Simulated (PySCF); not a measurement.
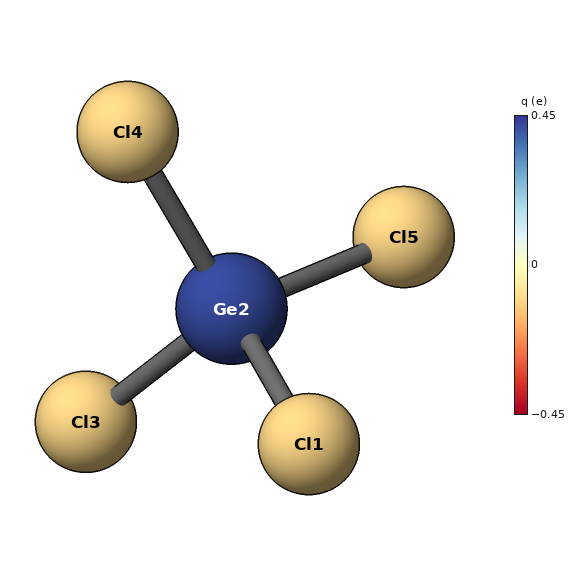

Atoms are coloured by their Hirshfeld charges. The computed structure is the end point of a GFN2-xTB optimisation. No frequency run is at hand to confirm it as a minimum. Level of theory: PBE0/pcSseg-1, gas phase (PySCF 2.14.0).

Give the Hirshfeld charges atom by atom.

```
atom  value (e)
 Cl1      −0.10
 Ge2       0.42
 Cl3      −0.10
 Cl4      −0.10
 Cl5      −0.10
```

The geometry is semi-empirical. Around Ge such bond lengths and angles can be off by a tenth of an ångström or more and by several degrees, and values that hang on the shape move with them.

Timing: the PBE0/pcSseg-1 NMR shielding run behind this (5 atoms in its input) needed 14 s (wall time) on one thread (processor not recorded).
